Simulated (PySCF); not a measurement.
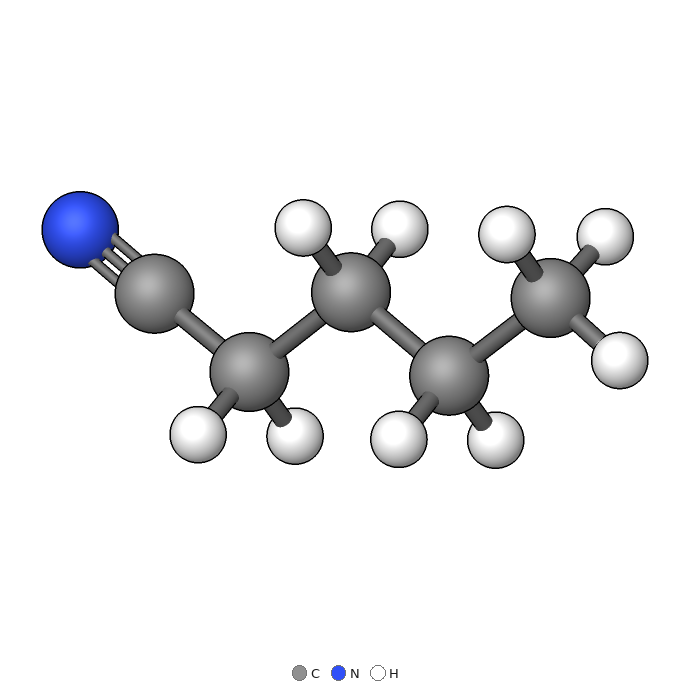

Simulated data, not a measurement (program: PySCF).

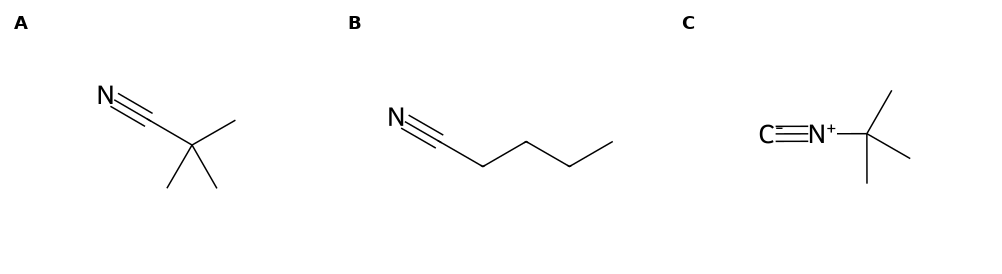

### The first picture shows one of the molecules drawn in the second. Which?

B, `CCCCC#N`.

Timing: 3 timed runs behind this (inputs of 15 atoms) took 36 to 51 s of wall time each, on one thread of Arm Neoverse V1 or Arm Neoverse V2. The hosts were shared with other jobs, which can slow a run.
